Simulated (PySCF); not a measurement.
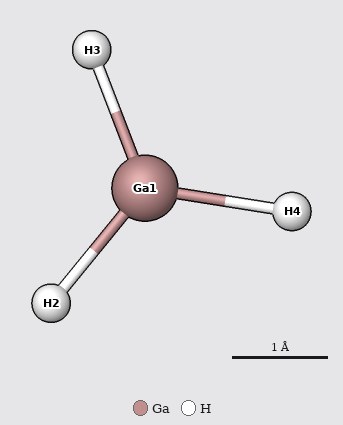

*The structure as given in the input (ball-and-stick view, seen on its broad side; atoms are numbered from 1 in the order of the input). Sticks mark near contacts.*

Bond lengths as drawn: Ga–H 1.57 Å.

## GaH₃ (charge −2): excited-state calculation

The run: excited-state calculation of GaH₃ (gallium hydride (gah3)), charge −2. Method and program: TDDFT LC-wPBE/def2-SVPD, vertical, gas phase, core orbitals frozen in the response (PySCF 2.14.0).

The run did not end well. The geometry comes from this level: GFN2-xTB.

**The program's output**
```
final grid: 29408 points
cycle   1  E = -1925.8330181770  dE = -4.834e-01  |g| = 4.336e-01  |ddm| = 2.080e+00
cycle   2  E = -1925.8898950838  dE = -5.688e-02  |g| = 2.528e-01  |ddm| = 9.202e-01
cycle   3  E = -1925.8906692548  dE = -7.742e-04  |g| = 2.486e-01  |ddm| = 2.132e-01
cycle   4  E = -1925.8893068557  dE =  1.362e-03  |g| = 2.720e-01  |ddm| = 2.687e-01
cycle   5  E = -1925.8866933397  dE =  2.614e-03  |g| = 3.214e-01  |ddm| = 3.107e-01
cycle   6  E = -1925.8842675824  dE =  2.426e-03  |g| = 3.547e-01  |ddm| = 3.633e-01
cycle   7  E = -1925.8794953359  dE =  4.772e-03  |g| = 4.257e-01  |ddm| = 4.147e-01
cycle   8  E = -1925.8755673421  dE =  3.928e-03  |g| = 4.644e-01  |ddm| = 4.803e-01
cycle   9  E = -1925.8667378255  dE =  8.830e-03  |g| = 5.659e-01  |ddm| = 5.468e-01
cycle  10  E = -1925.8605400832  dE =  6.198e-03  |g| = 6.080e-01  |ddm| = 6.355e-01
[... 65 cycles left out ...]
cycle  76  E = -1903.4812876498  dE = -8.662e+01  |g| = 5.974e+00  |ddm| = 2.207e+02
cycle  77  E = -1816.8636446119  dE =  8.662e+01  |g| = 2.150e+01  |ddm| = 2.207e+02
cycle  78  E = -1903.4811607907  dE = -8.662e+01  |g| = 5.974e+00  |ddm| = 2.207e+02
cycle  79  E = -1816.8622253721  dE =  8.662e+01  |g| = 2.150e+01  |ddm| = 2.207e+02
cycle  80  E = -1903.4810291033  dE = -8.662e+01  |g| = 5.974e+00  |ddm| = 2.207e+02
cycle  81  E = -1816.8607665612  dE =  8.662e+01  |g| = 2.150e+01  |ddm| = 2.207e+02
cycle  82  E = -1903.4808912577  dE = -8.662e+01  |g| = 5.974e+00  |ddm| = 2.207e+02
cycle  83  E = -1816.8592489126  dE =  8.662e+01  |g| = 2.150e+01  |ddm| = 2.207e+02
cycle  84  E = -1903.4807465063  dE = -8.662e+01  |g| = 5.974e+00  |ddm| = 2.207e+02
cycle  85  E = -1816.8576601121  dE =  8.662e+01  |g| = 2.150e+01  |ddm| = 2.207e+02
SCF not converged, last energy = -1816.8576601121
```

The run was set up as follows.

**The input**
```
{"job": {"kind": "uv", "xc": "LC-wPBE", "basis": "def2-SVPD", "nstates": 3, "ntriplets": 5, "tda": false, "scf": {"diis": false, "max_cycle": 85}}, "charge": -2, "multiplicity": 1}
Ga     0.002202     0.001167    -0.005674
H      0.000942     1.567704    -0.013349
H      1.360186    -0.780468     0.004606
H     -1.353095    -0.783630    -0.008437
```

The first line tells a small driver script what to run in PySCF; the rest is the geometry in Å.

Command:
```bash
OMP_NUM_THREADS=1 python <driver script> task.json out
```

**Outcome**

| quantity | value |
| --- | --- |
| outcome | not converged |
| total energy | −1816.857660 hartree |
| HOMO | 17.21 eV |
| LUMO | 18.71 eV |
| hardware | 1 CPU thread, shared host |
| wall time | 16 s |
| peak memory | 0.28 GiB |

**Diagnosis**

Some settings of this run were drawn to be unusual or wrong. The run did not converge. At least one of its steps failed, so the values that rest on that step are not results. Spin–orbit coupling is left out, which matters for the heavy atoms.

Hardware: one thread of Arm Neoverse N1. The machine was shared with other jobs.
